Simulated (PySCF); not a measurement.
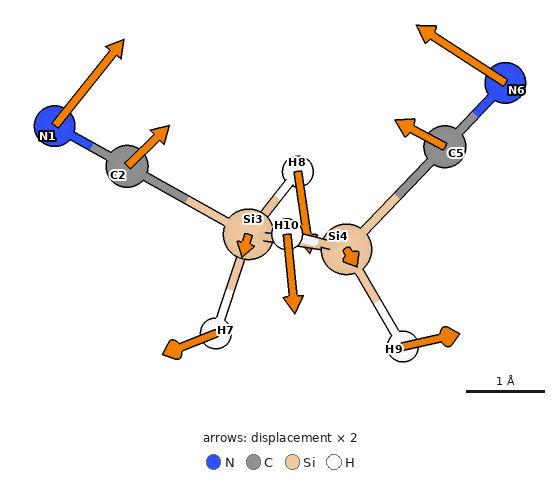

A relaxation of C$_{2}$H$_{4}$N$_{2}$Si$_{2}$. The starting structure is drawn; orange arrows show the displacements, 2 times their true length. The two geometries are superimposed by the best rigid fit.

A ball-and-stick model, seen at a tilt.

The start comes from GFN2-xTB. Its atoms were then displaced at random by about 0.01 Å.

The calculation used PBE0-D3(BJ)/def2-SVP geometry optimisation, gas phase (PySCF 2.14.0, density-fitted response routines). 

What happened in the run?

Answer. After 15 geometry steps the energy has fallen by 0.232 eV. The largest moves after the best rigid fit, 0.73 Å, are those of N1 and N6. By element the largest moves are N 0.73 Å, H 0.56 Å, C 0.39 Å, Si 0.16 Å. Some distances before and after: N1–C2 1.116 → 1.160 Å, Si3–H7 1.455 → 1.489 Å, Si3–H8 1.462 → 1.488 Å, Si3–Si4 2.373 → 2.348 Å. Among the angles between lasting bonds that change: Si3–Si4–H10 114.5° → 111.5°, C2–Si3–H7 104.8° → 107.8°, Si4–Si3–H8 113.9° → 111.5°. Among other motions, groups turn about Si3–Si4 by about 35°.

The PBE0-D3(BJ)/def2-SVP geometry optimisation behind this (10 atoms in its input) needed 92 s (wall time) on one thread of Arm Neoverse V1, with a peak memory of 0.44 GiB. The host was shared with other jobs, which can slow a run.
